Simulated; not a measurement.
CHClFGe (charge +1)

```xyz
5

C    -0.0456   -0.0371    0.0812
Cl    1.1145   -0.3826    1.1967
F    -2.0184   -0.7836    0.6664
Ge   -1.8141    1.0193    0.5366
H     0.0094   -0.6798   -0.8277
```

Geometry: PBE-D3(BJ)/def2-SVP.

Theory: isolated molecule in a Gaussian basis; Kohn-Sham density functional theory, functional PBE0.

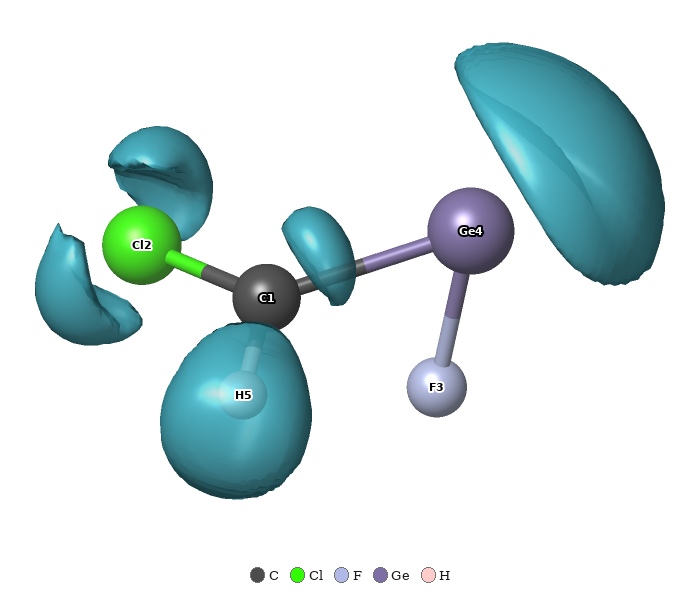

Figure 1. Isosurface of the ELF at 0.9 (cyan), seen at a tilt. Core shells and regions of very low density are left out.

**What do the ELF domains correspond to?**

The ELF exceeds this value in one region around a hydrogen nucleus, two lobes on Cl, pointing away from the bonds (lone pairs, which may merge into one lobe), one lobe on Ge, pointing away from the bonds (lone pairs) and one region wrapped around C (its valence shell).


C–Cl (1.65 Å): the ELF peaks at about 0.90 between the atoms: a covalent bond. Ge–F (1.82 Å): the ELF peaks at about 0.85 in the valence shell of F, 0.6 Å from its nucleus, and is about 0.25 at the midpoint.

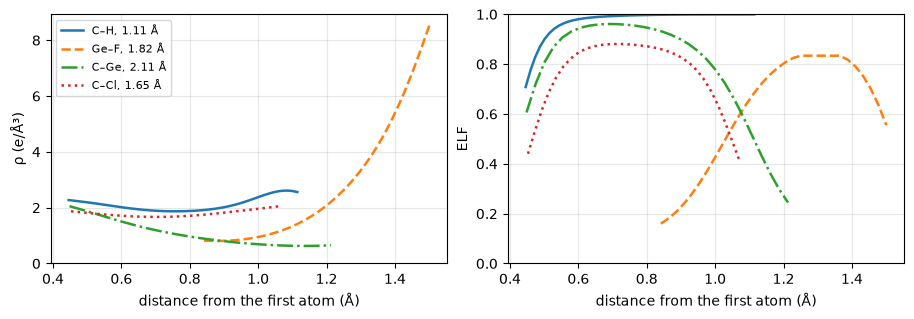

Figure 2. Total electron density and ELF along straight lines between neighbouring atoms. The curves leave out the atomic cores.

**Compare the contacts.**

C–H (1.11 Å): ρ at the midpoint is about 2.1 e/Å³; the ELF climbs to about 1 towards the hydrogen, as it does in any bond to H: a covalent bond by its length.
Ge–F (1.82 Å): ρ is about 0.82 e/Å³ halfway; the ELF peaks at about 0.85 in the valence shell of F, 0.6 Å from its nucleus, and is about 0.25 at the midpoint.
C–Ge (2.11 Å): the density is about 0.65 e/Å³ at the midpoint; the ELF peaks at about 0.95 in the valence shell of C, 0.7 Å from its nucleus, and is about 0.65 at the midpoint.
C–Cl (1.65 Å): the density is about 1.7 e/Å³ at the midpoint; the ELF peaks at about 0.90 between the atoms, as expected for localised, covalent bonding.

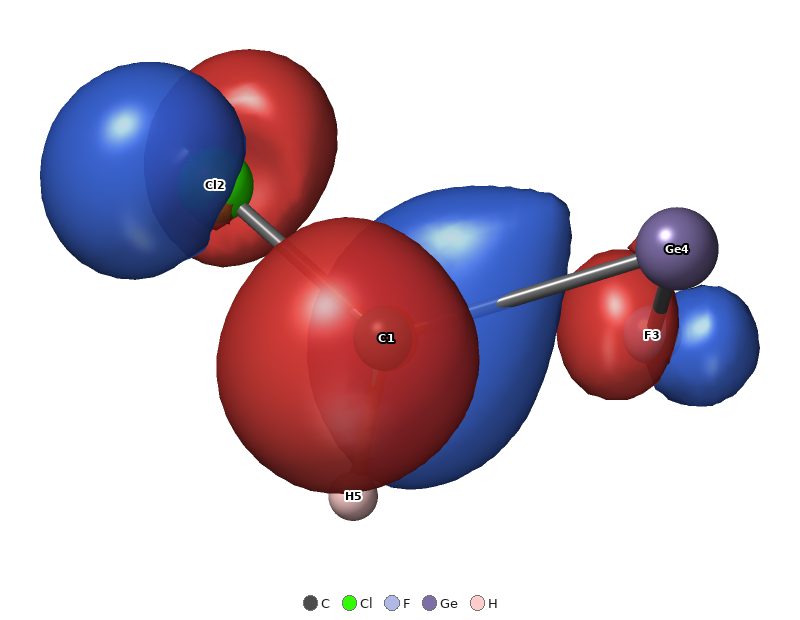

Figure 3. One frontier orbital at ±0.15 Å⁻³ᐟ² (blue and red are the two phases), seen at a tilt.

**Which orbital is it: HOMO or LUMO?**

The LUMO, at −9.35 eV. It lies mainly on C1 (about 50 %), Cl2 (about 25 %), Ge4 (about 10 %) and F3 (about 10 %); π-antibonding (π*) across C1–Cl2.

Time and hardware: the run behind this (5 atoms in its input) took 11 s of wall time on one thread of Intel Xeon Platinum 8259CL (Skylake/Cascade Lake). The command was `dft run input.yaml --threads 1 --pin off --max-ram 2610MiB --events-out events.jsonl --progress --plain --runs-dir runs`. The host was shared with other jobs. The program was a development build.
